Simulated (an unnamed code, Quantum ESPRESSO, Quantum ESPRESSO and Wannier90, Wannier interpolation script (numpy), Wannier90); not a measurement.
**free-standing square Ti monolayer, spacing 2.904 A: intrinsic Hall effects**

Aim: the intrinsic anomalous Hall and Nernst conductivities of free-standing square Ti monolayer, spacing 2.904 A, and how far they are converged.

Calculated with Quantum ESPRESSO and Wannier90; PBEsol, plane waves, spinors with spin–orbit coupling; Wannier interpolation.

## Step 1: Starting point

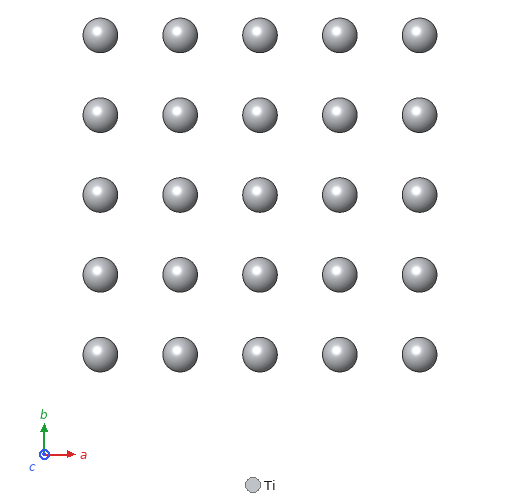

Start, viewed from above; titanium light grey. 4×4×1 cells are drawn. Some periodic images of atoms are drawn too.

The cell holds 1 atom: 1 Ti. Cell: a = 2.904 Å, b = 2.904 Å, c = 14.000 Å, α = 90.0°, β = 90.0°, γ = 90.0°. model lattice. Vacuum lies along c.

 

## Step 2: Self-consistent run

Anomalous and spin Hall currents need spin–orbit coupling here, so the states are spinors from the start. The run fixes the density and the energy scale for the windows of the Wannier step. With the coupling on, the direction of the moments lowers the symmetry and decides which components may be finite.

Starting order: parallel moments, majority spin along (0.00, 0.00, 1.00).

File scf.in:

```
&control
  calculation = 'scf', prefix = 'w', outdir = './tmp', pseudo_dir = './pseudo'
/
&system
  ibrav = 0, nat = 1, ntyp = 1
  ecutwfc = 71
  occupations = 'smearing', smearing = 'fd', degauss = 0.003675
  nbnd = 29
  noncolin = .true., lspinorb = .true.
  starting_magnetization(1) = 0.125, angle1(1) = 0.0000, angle2(1) = 0.0000
/
&electrons
  conv_thr = 1e-09, mixing_beta = 0.4, mixing_mode = 'plain', electron_maxstep = 100
/
CELL_PARAMETERS angstrom
 2.90400000 0.00000000 0.00000000
 0.00000000 2.90400000 0.00000000
 0.00000000 0.00000000 14.00000000
ATOMIC_SPECIES
 Ti 1.0 Ti.upf
ATOMIC_POSITIONS crystal
 Ti 0.00000000 0.00000000 0.50000000
K_POINTS automatic
 7 7 1 0 0 0
```

Launch:

```sh
$ OMP_NUM_THREADS=1 mpirun -n 2 pw.x -nk 2 -in scf.in > scf.out
```

What it wrote:

```text
[excerpt: banner, timings and solver notes left out]
Program PWSCF v.7.5 starts
     bravais-lattice index     =            0
     lattice parameter (alat)  =       5.4878  a.u.
     unit-cell volume          =     796.7423 (a.u.)^3
     number of atoms/cell      =            1
     number of atomic types    =            1
     number of electrons       =        12.00
     number of Kohn-Sham states=           29
     kinetic-energy cutoff     =      71.0000  Ry
     charge density cutoff     =     284.0000  Ry
     scf convergence threshold =      1.0E-09
     mixing beta               =       0.4000
     number of iterations used =            8  plain     mixing
     Exchange-correlation= PBESOL
                           (   1   4  10   8   0   0   0)
     Noncollinear calculation with spin-orbit
     celldm(1)=   5.487765  celldm(2)=   0.000000  celldm(3)=   0.000000
     celldm(4)=   0.000000  celldm(5)=   0.000000  celldm(6)=   0.000000
     crystal axes: (cart. coord. in units of alat)
               a(1) = (   1.000000   0.000000   0.000000 )
               a(2) = (   0.000000   1.000000   0.000000 )
               a(3) = (   0.000000   0.000000   4.820937 )
     reciprocal axes: (cart. coord. in units 2 pi/alat)
               b(1) = (  1.000000  0.000000  0.000000 )
               b(2) = (  0.000000  1.000000  0.000000 )
               b(3) = (  0.000000  0.000000  0.207429 )
     PseudoPot. # 1 for Ti read from file:
     ./pseudo/Ti.upf
     Pseudo is Norm-conserving + core correction, Zval = 12.0
     Generated using ONCVPSP code by D. R. Hamann
     atomic species   valence    mass     pseudopotential
     Ti               12.00     1.00000     Ti( 1.00)
     16 Sym. Ops., with inversion, found
   Cartesian axes
     site n.     atom                  positions (alat units)
         1        Ti     tau(   1) = (   0.0000000   0.0000000   2.4104683  )
     number of k points=    10  Fermi-Dirac smearing, width (Ry)=  0.0037
                       cart. coord. in units 2pi/alat
        k(    1) = (   0.0000000   0.0000000   0.0000000), wk =   0.0204082
        k(    2) = (   0.0000000   0.1428571   0.0000000), wk =   0.0816327
        k(    3) = (   0.0000000   0.2857143   0.0000000), wk =   0.0816327
        k(    4) = (   0.0000000   0.4285714   0.0000000), wk =   0.0816327
        k(    5) = (   0.1428571   0.1428571   0.0000000), wk =   0.0816327
        k(    6) = (   0.1428571   0.2857143   0.0000000), wk =   0.1632653
        k(    7) = (   0.1428571   0.4285714   0.0000000), wk =   0.1632653
        k(    8) = (   0.2857143   0.2857143   0.0000000), wk =   0.0816327
[... cut ...]
          k = 0.1429 0.4286 0.0000 (  8054 PWs)   bands (ev):
   -58.8488 -57.4024 -35.5092 -35.4711 -34.8997 -33.9598 -33.7812 -33.4864
    -2.5438  -2.3955  -1.6203  -1.2589  -0.9695  -0.7922  -0.5268  -0.4372
     0.3809   0.4863   1.1697   1.5083   3.0219   3.6357   4.2764   5.0151
     5.5999   5.9474   6.0649   6.8765   7.0898
          k = 0.2857 0.2857 0.0000 (  8034 PWs)   bands (ev):
   -58.8456 -57.3992 -35.5067 -35.4437 -34.9496 -33.9215 -33.7799 -33.5478
    -2.8293  -1.9348  -1.8578  -1.2290  -1.1179  -1.0050  -0.3446  -0.2678
     0.4351   0.4668   0.5590   0.8296   2.7415   3.9418   4.9069   5.3377
     6.2799   6.4729   6.7094   6.8380   6.8942
          k = 0.2857 0.4286 0.0000 (  8056 PWs)   bands (ev):
   -58.8318 -57.3854 -35.5000 -35.4967 -34.9942 -33.9798 -33.7698 -33.5890
    -2.5487  -2.0908  -1.7000  -1.2943  -0.8467  -0.7046  -0.4501   0.3942
     0.6568   0.8340   1.1818   2.4471   4.1144   4.3089   5.5035   5.5075
     6.6429   6.8573   7.1062   7.8900   8.1582
          k = 0.4286 0.4286 0.0000 (  8034 PWs)   bands (ev):
   -58.8182 -57.3718 -35.5389 -35.4870 -35.0530 -34.0149 -33.7600 -33.6499
    -2.9617  -2.1501  -1.8488  -1.7467  -0.5119  -0.1727  -0.0570   0.7458
     0.9574   2.2870   2.4413   3.5886   4.0074   5.4287   5.9860   7.1413
     7.6999   7.7119   8.1454   8.7518   8.7572
     the Fermi energy is    -1.2958 ev
!    total energy              =    -118.39664974 Ry
     estimated scf accuracy    <          5.1E-10 Ry
     smearing contrib. (-TS)   =      -0.00180179 Ry
     internal energy E=F+TS    =    -118.39484795 Ry
     The total energy is F=E-TS. E is the sum of the following terms:
     one-electron contribution =    -257.50354534 Ry
     hartree contribution      =     126.10364471 Ry
     xc contribution           =     -17.12414923 Ry
     ewald contribution        =      30.12920192 Ry
     total magnetization       =     0.00    -0.00     2.22 Bohr mag/cell
     absolute magnetization    =     2.22 Bohr mag/cell
     convergence has been achieved in  15 iterations
     XML data file, charge density, pseudopotentials, collected wavefunctions
     Called by init_run:
     Called by electrons:
     Called by c_bands:
     Called by *egterg:
     Called by h_psi:
                                        0.00s GPU  (     316 calls)
     General routines
     Parallel routines
=------------------------------------------------------------------------------=
   JOB DONE.
=------------------------------------------------------------------------------=
=------------------------------------------------------------------------------=
   JOB DONE.
=------------------------------------------------------------------------------=
```

The job ended after 52 s (2 MPI ranks of Intel Xeon at 2.70GHz, shared host).

This step gave:

* Fermi energy: -1.296 eV
* magnetization: 0, 0, 2.22 μB
* absolute magnetization: 2.22 μB

Spin moment in the sphere by atom:

| atom | x (μB) | y (μB) | z (μB) | size |
| --- | --- | --- | --- | --- |
| Ti1 | 0.00 | 0.00 | 1.54 | 1.54 |

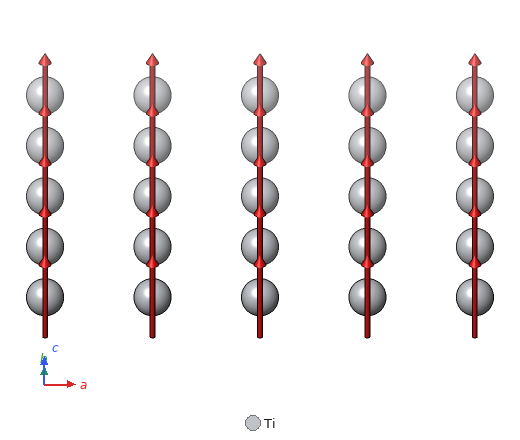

Spin moment in the sphere as arrows, the longest 1.54 μB. 4×4×1 cells are drawn. Some periodic images of atoms are drawn too.

The run ends ferromagnetic, in the typed pattern.

## Step 3: Reference path

A path that lies mostly off the mesh serves as the test of the interpolation.

File bands.in:

```
&control
  calculation = 'bands', prefix = 'w', outdir = './tmp', pseudo_dir = './pseudo', verbosity = 'low'
/
&system
  ibrav = 0, nat = 1, ntyp = 1
  ecutwfc = 71
  occupations = 'smearing', smearing = 'fd', degauss = 0.003675
  nbnd = 29
  noncolin = .true., lspinorb = .true.
  starting_magnetization(1) = 0.125, angle1(1) = 0.0000, angle2(1) = 0.0000
/
&electrons
  conv_thr = 1e-09, mixing_beta = 0.4, mixing_mode = 'plain', electron_maxstep = 100, diago_full_acc = .true.
/
CELL_PARAMETERS angstrom
 2.90400000 0.00000000 0.00000000
 0.00000000 2.90400000 0.00000000
 0.00000000 0.00000000 14.00000000
ATOMIC_SPECIES
 Ti 1.0 Ti.upf
ATOMIC_POSITIONS crystal
 Ti 0.00000000 0.00000000 0.50000000
K_POINTS crystal_b
4
 0.00000000 0.00000000 0.00000000 10
 0.00000000 0.50000000 0.00000000 10
 0.50000000 0.50000000 0.00000000 10
 0.00000000 0.00000000 0.00000000 10
```

Launch:

```sh
$ OMP_NUM_THREADS=1 mpirun -n 2 pw.x -nk 2 -in bands.in > bands.out
```

What it wrote:

```text
[excerpt: banner, timings and solver notes left out]
[banner, memory and clock lines left out]
     bravais-lattice index     =            0
     lattice parameter (alat)  =       5.4878  a.u.
     unit-cell volume          =     796.7423 (a.u.)^3
     number of atoms/cell      =            1
     number of atomic types    =            1
     number of electrons       =        12.00
     number of Kohn-Sham states=           29
     kinetic-energy cutoff     =      71.0000  Ry
     charge density cutoff     =     284.0000  Ry
     Exchange-correlation= PBESOL
[...]
-0.2509  -0.0893   0.8632   1.4534   1.5569   1.8408   2.2608   2.6549
     3.2701   3.7704   3.9151   4.3696   6.7418
          k = 0.0000 0.0000 0.0000 (  8127 PWs)   bands (ev):
   -58.8957 -57.4495 -35.5447 -35.2627 -34.7504 -33.8146 -33.7389 -33.3502
    -5.5183  -4.3999  -2.8440  -1.9994  -1.4635  -1.1330  -0.6444  -0.2694
    -0.2176  -0.1971   0.9295   1.4870   1.5087   1.9089   2.1786   2.5715
     3.1661   3.6570   3.8377   4.2939   6.6386
     XML data file, pseudopotentials, collected wavefunctions
                                        0.00s GPU  (     715 calls)
                                        0.00s GPU  (     715 calls)
```

Wall time 77 s (2 MPI ranks).

## Step 4: States on the Wannier mesh

This interface needs every point of a uniform mesh, without symmetry, and many empty states for the outer window.

File nscf.in:

```
&control
  calculation = 'nscf', prefix = 'w', outdir = './tmp', pseudo_dir = './pseudo', verbosity = 'low'
/
&system
  ibrav = 0, nat = 1, ntyp = 1
  ecutwfc = 71
  occupations = 'smearing', smearing = 'fd', degauss = 0.003675
  nbnd = 89
  noncolin = .true., lspinorb = .true.
  starting_magnetization(1) = 0.125, angle1(1) = 0.0000, angle2(1) = 0.0000
  nosym = .true., noinv = .true.
/
&electrons
  conv_thr = 1e-09, mixing_beta = 0.4, mixing_mode = 'plain', electron_maxstep = 100, diago_full_acc = .true.
/
CELL_PARAMETERS angstrom
 2.90400000 0.00000000 0.00000000
 0.00000000 2.90400000 0.00000000
 0.00000000 0.00000000 14.00000000
ATOMIC_SPECIES
 Ti 1.0 Ti.upf
ATOMIC_POSITIONS crystal
 Ti 0.00000000 0.00000000 0.50000000
K_POINTS crystal
25
 0.0000000000 0.0000000000 0.0000000000 0.04000000
 0.0000000000 0.2000000000 0.0000000000 0.04000000
 0.0000000000 0.4000000000 0.0000000000 0.04000000
 ... (the rest of the uniform mesh)
```

Launch:

```sh
$ OMP_NUM_THREADS=1 mpirun -n 2 pw.x -nk 2 -in nscf.in > nscf.out
```

What it wrote:

```text
[excerpt: banner, timings and solver notes left out]
[banner, memory and clock lines left out]
     bravais-lattice index     =            0
     lattice parameter (alat)  =       5.4878  a.u.
     unit-cell volume          =     796.7423 (a.u.)^3
     number of atoms/cell      =            1
     number of atomic types    =            1
     number of electrons       =        12.00
     number of Kohn-Sham states=           89
     kinetic-energy cutoff     =      71.0000  Ry
     charge density cutoff     =     284.0000  Ry
[...]
18.2208  18.7010  18.7408  18.9169  19.0088  19.2962  19.3568  19.3998
    19.8176  19.9730  20.4839  20.5216  20.8043  20.9657  21.0295  21.1188
    22.0900  22.1162  23.0308  23.5386  23.7748  23.9924  24.1585  24.2172
    24.3398  24.5976  24.8213  24.8366  24.9073  24.9127  25.3945  25.8140
    25.8308
     the Fermi energy is    -1.4471 ev
     (compare with:    -1.2958 eV, computed in scf)
     XML data file, pseudopotentials, collected wavefunctions
                                        0.00s GPU  (     729 calls)
                                        0.00s GPU  (     729 calls)
```

Elapsed: 4.2 min, on 2 MPI ranks.

## Step 5: Overlaps, projections and spin matrices

Overlaps between neighbouring points give spreads and the position operator; the spin matrices serve the spin current.

File pw2wan.in:

```
&inputpp
  outdir = './tmp', prefix = 'w', seedname = 'w'
  write_mmn = .true., write_amn = .true., write_spn = .true., spn_formatted = .true.
/
```

Launch:

```sh
$ OMP_NUM_THREADS=1 mpirun -n 2 pw2wannier90.x -in pw2wan.in > pw2wannier90.out
```

What it wrote:

```text
[excerpt: banner, timings and solver notes left out]
[banner, memory and clock lines left out]
     Reading nscf_save data
     ./tmp/w.save/
     IMPORTANT: XC functional enforced from input :
     Exchange-correlation= PBESOL
                           (   1   4  10   8   0   0   0)
     Any further DFT definition will be discarded
     Please, verify this is what you really want
     Reading collected, re-writing distributed wavefunctions
      Spin CASE ( non-collinear )
  Wannier mode is: standalone
  -----------------
  *** Reading nnkp
  -----------------
[...]
0.000000    0.000000    2.410468  1  1  1    1.000000
[... cut ...]
  *** Compute  A projections
  Number of local k points =       25
  AMN calculated
  ---------------
  *** Compute  M
  ---------------
  Number of local k points =       25
  MMN calculated
  ------------------
  *** Compute  Spin
  ------------------
  Number of local k points =       25
  SPIN calculated
  *** Orbital terms are not computed
  *** SHC terms are not computed
  ----------------
  *** Write bands
  ----------------
  *** Plot info is not printed
  *** Parity info is not printed
  ------------
  *** Stop pp
  ------------
     Internal routines:
     Internal routines:
```

The job ended after 35 s (2 MPI ranks).

## Step 6: Wannier90

The subspace is chosen for smoothness across the zone with the frozen states kept; with no localisation steps the functions are the projections of the trial orbitals on that subspace.

File w.win:

```
num_wann = 18
num_bands = 81
exclude_bands = 1-8
dis_win_max = 24.44
dis_froz_max = 1.7
dis_num_iter = 100
dis_conv_tol = 1e-7
dis_mix_ratio = 0.8
num_iter = 0
conv_tol = 1e-6
conv_window = 4
num_print_cycles = 50
guiding_centres = true
spinors = true
spn_formatted = true
write_u_matrices = true
begin projections
f=0.000000,0.000000,0.500000:s;p;d
end projections
begin unit_cell_cart
ang
 2.90400000 0.00000000 0.00000000
 0.00000000 2.90400000 0.00000000
 0.00000000 0.00000000 14.00000000
end unit_cell_cart
begin atoms_frac
Ti 0.00000000 0.00000000 0.50000000
end atoms_frac
mp_grid = 5 5 1
begin kpoints
 0.0000000000 0.0000000000 0.0000000000
 0.0000000000 0.2000000000 0.0000000000
 0.0000000000 0.4000000000 0.0000000000
 ... (the rest of the uniform mesh)
end kpoints
```

Launch:

```sh
$ OMP_NUM_THREADS=1 mpirun -n 2 wannier90.x w > wannier90.out
```

What it wrote:

```text
[excerpt: banners, tables of k-points and intermediate centres left out]
                                    SYSTEM
                                    ------
                              Lattice Vectors (Ang)
                    a_1     2.904000   0.000000   0.000000
                    a_2     0.000000   2.904000   0.000000
                    a_3     0.000000   0.000000  14.000000
                   Unit Cell Volume:     118.06502  (Ang^3)
                        Reciprocal-Space Vectors (Ang^-1)
                    b_1     2.163631   0.000000   0.000000
                    b_2     0.000000   2.163631   0.000000
                    b_3     0.000000   0.000000   0.448799
 *----------------------------------------------------------------------------*
 |   Site       Fractional Coordinate          Cartesian Coordinate (Ang)     |
 +----------------------------------------------------------------------------+
 | ti   1   0.00000   0.00000   0.50000   |    0.00000   0.00000   7.00000    |
 *----------------------------------------------------------------------------*
                                ------------
                                K-POINT GRID
                                ------------
             Grid size =  5 x  5 x  1      Total points =   25
 *---------------------------------- MAIN ------------------------------------*
 |  Number of Wannier Functions               :                18             |
 |  Number of Objective Wannier Functions     :                18             |
 |  Number of input Bloch states              :                81             |
 |  Output verbosity (1=low, 5=high)          :                 1             |
[... cut ...]
 |  Iter     Omega_I(i-1)      Omega_I(i)      Delta (frac.)   |<-- DIS
 +---------------------------------------------------------------------+<-- DIS
[... further iterations ...]
             <<<      Delta < 1.000E-07  over  3 iterations     >>>
             <<< Disentanglement convergence criteria satisfied >>>
        Final Omega_I    20.17771177 (Ang^2)
 +----------------------------------------------------------------------------+
 Writing checkpoint file w.chk... done
 *------------------------------- WANNIERISE ---------------------------------*
[... further iterations ...]
 | Iter  Delta Spread     RMS Gradient      Spread (Ang^2)  |<-- CONV
 +--------------------------------------------------------------------+<-- CONV
 Initial State
      0     0.327E+02     0.0000000000       32.7390382478  <-- CONV
 Final State
  WF centre and spread    1  ( -0.000000, -0.000000,  7.000000 )     2.53394825
  WF centre and spread    2  (  0.000000, -0.000000,  7.000000 )     2.53604864
  WF centre and spread    3  (  0.000000,  0.000000,  7.000000 )     3.62651490
  WF centre and spread    4  ( -0.000000,  0.000000,  7.000000 )     2.97355628
  WF centre and spread    5  ( -0.000000, -0.000000,  7.000000 )     2.75980638
  WF centre and spread    6  ( -0.000000, -0.000000,  7.000000 )     2.89929336
  WF centre and spread    7  ( -0.000000,  0.000000,  7.000000 )     2.75980638
  WF centre and spread    8  (  0.000000,  0.000000,  7.000000 )     2.89929336
  WF centre and spread    9  ( -0.000000, -0.000000,  7.000000 )     0.99970475
  WF centre and spread   10  (  0.000000,  0.000000,  7.000000 )     1.08104920
  WF centre and spread   11  (  0.000000, -0.000000,  7.000000 )     1.01904471
  WF centre and spread   12  ( -0.000000, -0.000000,  7.000000 )     1.12202436
  WF centre and spread   13  ( -0.000000, -0.000000,  7.000000 )     1.01904471
  WF centre and spread   14  (  0.000000,  0.000000,  7.000000 )     1.12202436
  WF centre and spread   15  ( -0.000000,  0.000000,  7.000000 )     0.76690322
  WF centre and spread   16  ( -0.000000, -0.000000,  7.000000 )     0.76725773
  WF centre and spread   17  (  0.000000, -0.000000,  7.000000 )     0.91064824
  WF centre and spread   18  (  0.000000, -0.000000,  7.000000 )     0.94306940
  Sum of centres and spreads ( -0.000000, -0.000000,126.000000 )    32.73903825
         Spreads (Ang^2)       Omega I      =    20.177711771
        ================       Omega D      =     0.000033047
                               Omega OD     =    12.561293430
    Final Spread (Ang^2)       Omega Total  =    32.739038248
 Writing checkpoint file w.chk... done
 *---------------------------------------------------------------------------*
 |                               PLOTTING                                    |
 *---------------------------------------------------------------------------*
 All done: wannier90 exiting
```

Hardware: 2 MPI ranks.

Read from the output:

```
gauge-invariant spread : 20.18 Å²
diagonal spread        : 3.30e-5 Å²
off-diagonal spread    : 12.56 Å²
total spread           : 32.74 Å²
```

[end of part 1 of 3]

[Logs and program files are shortened in this print: banners, set-up blocks, solver, clock and traceback lines can be left out without a mark of their own.]

[Logs are printed without paths, hosts, clocks, repeated set-up lines and the standing remarks that a program may print on its own settings, such as how far it seeks lower states.]

[Hosts, paths, dates, database ids (printed as entryN), source tags and the programs' standing remarks are cut or masked in the printed files.]

[Where a cell is said to come from a database of computed structures, the database is the Materials Project.]

[Lattice constants of own cells that a recipe calls measured were typed without a cited source.]
